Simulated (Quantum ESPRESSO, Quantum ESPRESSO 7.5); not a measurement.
## Li2Se (antifluorite type): gap and tunnelling decay against the lattice constant

How does squeezing or stretching Li2Se (antifluorite type) change its quality as a tunnel barrier?

Program: Quantum ESPRESSO 7.5. Level of theory: plane-wave DFT, PBE, GBRV ultrasoft pseudopotentials. Results are calculated unless marked as measured.

The structure was built from a prototype and need not be the compound's stable phase.

### 1. Starting point

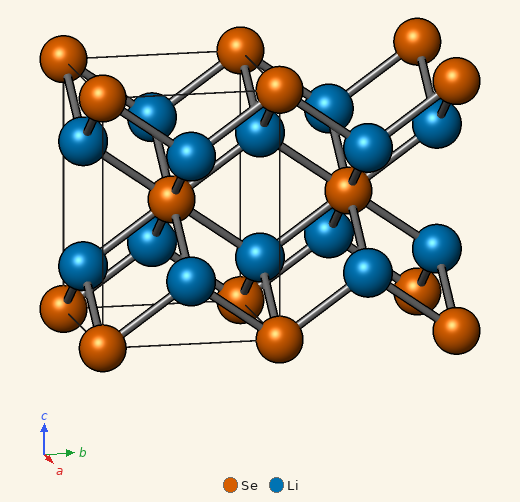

Start, viewed from the side, with the c axis up; selenium orange, lithium blue. 1×2×1 cells are drawn. Some periodic images of atoms are drawn too.

### 2. SCF with pw.x, a = 5.659 Å

pwcond needs a cell whose third axis lies along the current and stands perpendicular to the other two.

Input file a0.scf.in:

```
&control
  prefix = 'a0.scf'
  outdir = './out'
  pseudo_dir = './pseudo'
  calculation = 'scf'
  tprnfor = .true.
/
&system
  ibrav = 0
  nat = 6
  ntyp = 2
  ecutwfc = 40
  ecutrho = 200
  occupations = 'fixed'
  nbnd = 16
/
&electrons
  conv_thr = 1e-09
  mixing_beta = 0.6
  electron_maxstep = 120
/
ATOMIC_SPECIES
  Se  78.9710  se_pbe_v1.uspp.F.UPF
  Li  6.9400  li_pbe_v1.4.uspp.F.UPF
CELL_PARAMETERS angstrom
  4.00151727473467 0.00000000000000 0.00000000000000
  0.00000000000000 4.00151727473467 0.00000000000000
  0.00000000000000 0.00000000000000 5.65900000000000
ATOMIC_POSITIONS crystal
  Se  0.000000000000 0.000000000000 0.000000000000
  Li  0.500000000000 0.000000000000 0.250000000000
  Li  0.000000000000 0.500000000000 0.250000000000
  Se  0.500000000000 0.500000000000 0.500000000000
  Li  0.500000000000 0.000000000000 0.750000000000
  Li  0.000000000000 0.500000000000 0.750000000000
K_POINTS automatic
  6 6 4 0 0 0
```

Command:

```bash
$ OMP_NUM_THREADS=1 mpirun -n 4 pw.x -nk 4 -in a0.scf.in > a0.scf.out
```

What it wrote:

```text
Program PWSCF v.7.5 starts
[citation notice left out]

     Parallel version (MPI & OpenMP), running on       4 processor cores
     Number of MPI processes:                 4
     Threads/MPI process:                     1

     MPI processes distributed on     1 nodes
[...]
Current dimensions of program PWSCF are:
     Max number of different atomic species (ntypx) = 10
     Max number of k-points (npk) =  40000
     Max angular momentum in pseudopotentials (lmaxx) =  4
     Found identity + ( -0.5000 -0.5000 -0.5000) symmetry
     This is a supercell, fractional translations are disabled
     Message from routine setup:
     using ibrav=0 with symmetry is DISCOURAGED, use correct ibrav instead

     K-points division:     npool     =       4
     Subspace diagonalization in iterative solution of the eigenvalue problem:
     a serial algorithm will be used

     G-vector sticks info
     --------------------
     sticks:   dense  smooth     PW     G-vecs:    dense   smooth      PW
     Sum         901     725    221                29125    20895    3563

     Using Slab Decomposition

     bravais-lattice index     =            0
     lattice parameter (alat)  =       7.5618  a.u.
     unit-cell volume          =     611.4848 (a.u.)^3
     number of atoms/cell      =            6
     number of atomic types    =            2
     number of electrons       =        24.00
     number of Kohn-Sham states=           16
     kinetic-energy cutoff     =      40.0000  Ry
     charge density cutoff     =     200.0000  Ry
     scf convergence threshold =      1.0E-09
     mixing beta               =       0.6000
     number of iterations used =            8  plain     mixing
     Exchange-correlation=  SLA  PW   PBX  PBC
                           (   1   4   3   4   0   0   0)

     celldm(1)=   7.561772  celldm(2)=   0.000000  celldm(3)=   0.000000
     celldm(4)=   0.000000  celldm(5)=   0.000000  celldm(6)=   0.000000

     crystal axes: (cart. coord. in units of alat)
               a(1) = (   1.000000   0.000000   0.000000 )
               a(2) = (   0.000000   1.000000   0.000000 )
               a(3) = (   0.000000   0.000000   1.414214 )

     reciprocal axes: (cart. coord. in units 2 pi/alat)
               b(1) = (  1.000000  0.000000  0.000000 )
               b(2) = (  0.000000  1.000000  0.000000 )
               b(3) = (  0.000000  0.000000  0.707107 )

     PseudoPot. # 1 for Se read from file:
     ./pseudo/se_pbe_v1.uspp.F.UPF
     Pseudo is Ultrasoft + core correction, Zval =  6.0
     Generated by new atomic code, or converted to UPF format
     Using radial grid of  877 points,  6 beta functions with:
                l(1) =   0
                l(2) =   0
                l(3) =   1
                l(4) =   1
                l(5) =   2
                l(6) =   2
     Q(r) pseudized with  8 coefficients,  rinner =    1.300   1.300   1.300
                                                       1.300   1.300

     PseudoPot. # 2 for Li read from file:
     ./pseudo/li_pbe_v1.4.uspp.F.UPF
     Pseudo is Ultrasoft, Zval =  3.0
     Generated by new atomic code, or converted to UPF format
     Using radial grid of  751 points,  5 beta functions with:
                l(1) =   0
                l(2) =   0
                l(3) =   0
                l(4) =   1
                l(5) =   1
     Q(r) pseudized with 10 coefficients,  rinner =    1.150   1.150   1.150

     atomic species   valence    mass     pseudopotential
     Se                6.00    78.97100     Se( 1.00)
     Li                3.00     6.94000     Li( 1.00)

     16 Sym. Ops., with inversion, found

   Cartesian axes

     site n.     atom                  positions (alat units)
         1        Se     tau(   1) = (   0.0000000   0.0000000   0.0000000  )
         2        Li     tau(   2) = (   0.5000000   0.0000000   0.3535534  )
         3        Li     tau(   3) = (   0.0000000   0.5000000   0.3535534  )
         4        Se     tau(   4) = (   0.5000000   0.5000000   0.7071068  )
         5        Li     tau(   5) = (   0.5000000   0.0000000   1.0606602  )
         6        Li     tau(   6) = (   0.0000000   0.5000000   1.0606602  )

     number of k points=    30
                       cart. coord. in units 2pi/alat
        k(    1) = (   0.0000000   0.0000000   0.0000000), wk =   0.0138889
        k(    2) = (   0.0000000   0.0000000   0.1767767), wk =   0.0277778
        k(    3) = (   0.0000000   0.0000000  -0.3535534), wk =   0.0138889
        k(    4) = (   0.0000000   0.1666667   0.0000000), wk =   0.0555556
        k(    5) = (   0.0000000   0.1666667   0.1767767), wk =   0.1111111
        k(    6) = (   0.0000000   0.1666667  -0.3535534), wk =   0.0555556
        k(    7) = (   0.0000000   0.3333333   0.0000000), wk =   0.0555556
        k(    8) = (   0.0000000   0.3333333   0.1767767), wk =   0.1111111
        k(    9) = (   0.0000000   0.3333333  -0.3535534), wk =   0.0555556
        k(   10) = (   0.0000000  -0.5000000   0.0000000), wk =   0.0277778
[...]
k(   30) = (  -0.5000000  -0.5000000  -0.3535534), wk =   0.0138889

     Dense  grid:    29125 G-vectors     FFT dimensions: (  36,  36,  50)

     Smooth grid:    20895 G-vectors     FFT dimensions: (  32,  32,  45)

     Estimated max dynamical RAM per process >      50.28 MB

     Estimated total dynamical RAM >     179.79 MB

     Initial potential from superposition of free atoms

     starting charge      22.1969, renormalised to      24.0000
     Starting wfcs are   28 randomized atomic wfcs

     total cpu time spent up to now is        1.3 secs

     per-process dynamical memory:    31.0 Mb

     Self-consistent Calculation

     iteration #  1     ecut=    40.00 Ry     beta= 0.60
     Davidson diagonalization with overlap
     ethr =  1.00E-02,  avg # of iterations =  2.5

     Threshold (ethr) on eigenvalues was too large:
     Diagonalizing with lowered threshold

     Davidson diagonalization with overlap
     ethr =  6.78E-04,  avg # of iterations =  2.0

     total cpu time spent up to now is        2.0 secs

     total energy              =    -145.61799193 Ry
     estimated scf accuracy    <       0.15744254 Ry

     iteration #  2     ecut=    40.00 Ry     beta= 0.60
[...]
total energy              =    -145.61648746 Ry
     estimated scf accuracy    <       0.01764700 Ry

     iteration #  3     ecut=    40.00 Ry     beta= 0.60
[...]
total energy              =    -145.62191263 Ry
     estimated scf accuracy    <       0.00064975 Ry

     iteration #  4     ecut=    40.00 Ry     beta= 0.60
[...]
total energy              =    -145.62234696 Ry
     estimated scf accuracy    <       0.00007275 Ry

     iteration #  5     ecut=    40.00 Ry     beta= 0.60
[...]
total energy              =    -145.62238764 Ry
     estimated scf accuracy    <       0.00008542 Ry

     iteration #  6     ecut=    40.00 Ry     beta= 0.60
[...]
total energy              =    -145.62240923 Ry
     estimated scf accuracy    <       0.00000088 Ry

     iteration #  7     ecut=    40.00 Ry     beta= 0.60
[...]
total energy              =    -145.62241333 Ry
     estimated scf accuracy    <       0.00000008 Ry

     iteration #  8     ecut=    40.00 Ry     beta= 0.60
[...]
total energy              =    -145.62241337 Ry
     estimated scf accuracy    <          9.7E-09 Ry

     iteration #  9     ecut=    40.00 Ry     beta= 0.60
[...]
End of self-consistent calculation

          k = 0.0000 0.0000 0.0000 (  2589 PWs)   bands (ev):

   -40.7967 -40.7789 -40.7626 -40.7478  -8.2590  -7.5957   0.9453   1.8191
     1.8191   3.6664   3.6664   3.6664   6.4478   7.8598   9.3386   9.3387

          k = 0.0000 0.0000 0.1768 (  2606 PWs)   bands (ev):

   -40.7941 -40.7815 -40.7604 -40.7500  -8.1714  -7.7037   1.2204   2.0194
     2.0194   3.0276   3.2869   3.2869   6.9323   8.5036   9.4706   9.9962

          k = 0.0000 0.0000-0.3536 (  2598 PWs)   bands (ev):

   -40.7878 -40.7878 -40.7552 -40.7552  -7.9477  -7.9476   1.9838   1.9838
     2.5737   2.5737   2.5737   2.5737   8.1419   8.1420   9.7994   9.7994

          k = 0.0000 0.1667 0.0000 (  2621 PWs)   bands (ev):

   -40.7943 -40.7767 -40.7648 -40.7498  -8.1811  -7.5921   1.0456   1.3629
     1.9720   2.8490   3.3174   3.6120   7.1879   8.4265   9.5846   9.8162

          k = 0.0000 0.1667 0.1768 (  2629 PWs)   bands (ev):

   -40.7917 -40.7793 -40.7626 -40.7520  -8.1012  -7.6852   0.9573   1.9235
     2.1083   2.1589   3.2954   3.4340   7.6140   8.7056   9.8062   9.9947

          k = 0.0000 0.1667-0.3536 (  2630 PWs)   bands (ev):

   -40.7855 -40.7855 -40.7573 -40.7573  -7.8998  -7.8997   1.3081   1.3081
     2.6672   2.6672   2.8118   2.8118   8.6651   8.6651  10.2883  10.2884

[...]
highest occupied, lowest unoccupied level (ev):     3.6664    6.4478

!    total energy              =    -145.62241338 Ry
     estimated scf accuracy    <          8.5E-10 Ry

     The total energy is the sum of the following terms:
     one-electron contribution =     -28.71680807 Ry
     hartree contribution      =      17.46243382 Ry
     xc contribution           =     -73.59782312 Ry
     ewald contribution        =     -60.77021601 Ry

     convergence has been achieved in   9 iterations

     Forces acting on atoms (cartesian axes, Ry/au):

     atom    1 type  1   force =     0.00000000    0.00000000    0.00000000
     atom    2 type  2   force =     0.00000000    0.00000000   -0.00000028
     atom    3 type  2   force =     0.00000000    0.00000000   -0.00000028
     atom    4 type  1   force =     0.00000000    0.00000000    0.00000000
     atom    5 type  2   force =     0.00000000    0.00000000    0.00000028
     atom    6 type  2   force =     0.00000000    0.00000000    0.00000028

     Total force =     0.000001     Total SCF correction =     0.000002
     SCF correction compared to forces is large: reduce conv_thr to get better values

[...]
=------------------------------------------------------------------------------=
   JOB DONE.
=------------------------------------------------------------------------------=
```

It took 7.5 s on 4 MPI ranks of Intel Xeon Platinum 8559C (Emerald Rapids), shared host; peak memory 0.36 GiB; 29 s of CPU time.

Read from the output:

* free energy: -1981.2939 eV
* valence top, on the run's zero: 3.666 eV
* conduction bottom, on the run's zero: 6.448 eV
* gap by band count: 2.781 eV

[end of part 1 of 3]

[Logs are printed without paths, hosts, clocks, repeated set-up lines and the standing remarks that a program may print on its own settings, such as how far it seeks lower states.]

[Hosts, paths, dates, database ids (printed as entryN), source tags and the programs' standing remarks are cut or masked in the printed files.]

[Maps of the electrostatic potential energy from the unnamed code leave out the sawtooth potential of an applied field or a dipole correction, so their vacuum need not be flat; planar profiles and work functions include it.]
